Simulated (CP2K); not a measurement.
# Core excitations of pyrazole at the C K edge

The C K edge of one free molecule of pyrazole (C₃H₄N₂), computed by linear-response time-dependent DFT in CP2K (PBE with 45 % exact exchange, aug-cc-pVDZ basis) at a relaxed geometry; the core level is corrected by the GW2X method. Each line is drawn as a Gaussian of 0.6 eV full width. Dashed lines mark the ionisation thresholds.

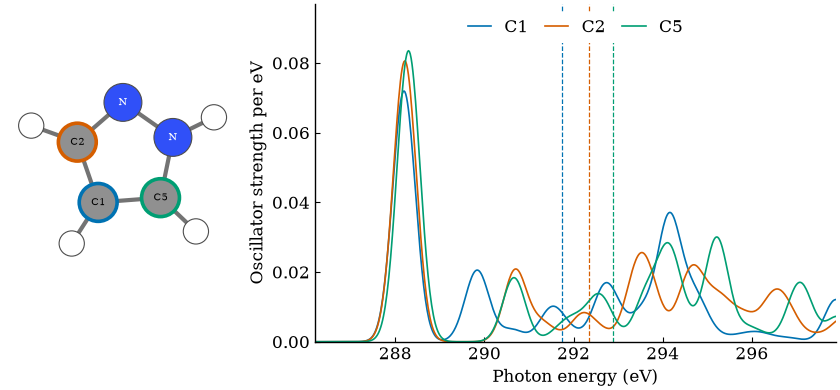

The first maxima lie at 288.2 eV for C1 (bonded to two C and H), 288.2 eV for C2 (bonded to C, N and H) and 288.3 eV for C5 (bonded to C, N and H). The level of C5 is the deepest: its ionisation energy, 292.9 eV, exceeds that of C1 by 1.1 eV. Against measured spectra such C 1s lines come out up to 2.5 eV too high, by how much varies from molecule to molecule. Vibrations aren't included. Above the threshold the continuum is cut into single lines by the finite basis, so their positions mean little.

Cost of the run (CP2K, core-level spectrum, PBEh(45%), all-electron, C3H4N2, 9 atoms, basis aug-cc-pVDZ): 16 s of wall time on 4 threads of Arm Neoverse V2, shared host.
